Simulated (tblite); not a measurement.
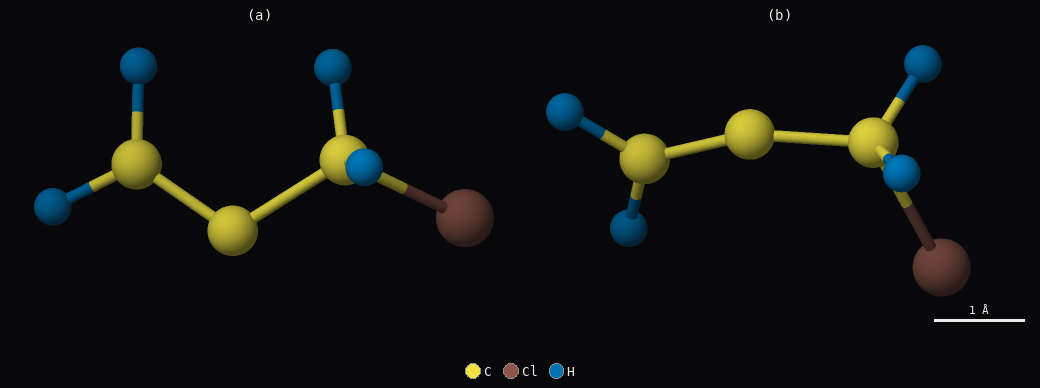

The structure of C$_{3}$H$_{4}$Cl (multiplicity 2) before (left) and after (right) a relaxation, at one scale.

A ball-and-stick model, seen at a tilt.

Level of theory: tblite, GFN2-xTB geometry optimisation, gas phase. 

### What changed between the two?

Over 69 geometry steps the energy falls by 16.7 kcal/mol. The largest move after the best rigid fit is that of an H atom, 1.22 Å. By element the largest moves are H 1.22 Å, C 1.08 Å, Cl 0.73 Å. Some distances before and after: C–Cl 1.800 → 1.959 Å, C–C 1.495 → 1.386 Å, C–C 1.332 → 1.286 Å, C–H 1.064 → 1.088 Å. Among the angles between lasting bonds that change: C–C–C 114.4° → 158.3°, Cl–C–H 112.4° → 101.2°, C–C–H 106.9° → 114.5°. Among other motions, groups turn about C–C by about 180°, C–C by about 130°.

Run time: the GFN2-xTB geometry optimisation behind this (8 atoms in its input) took 0.18 s of wall time on one thread of Arm Neoverse V2, with a peak memory of 0.16 GiB. The host was shared, so the time is rough.
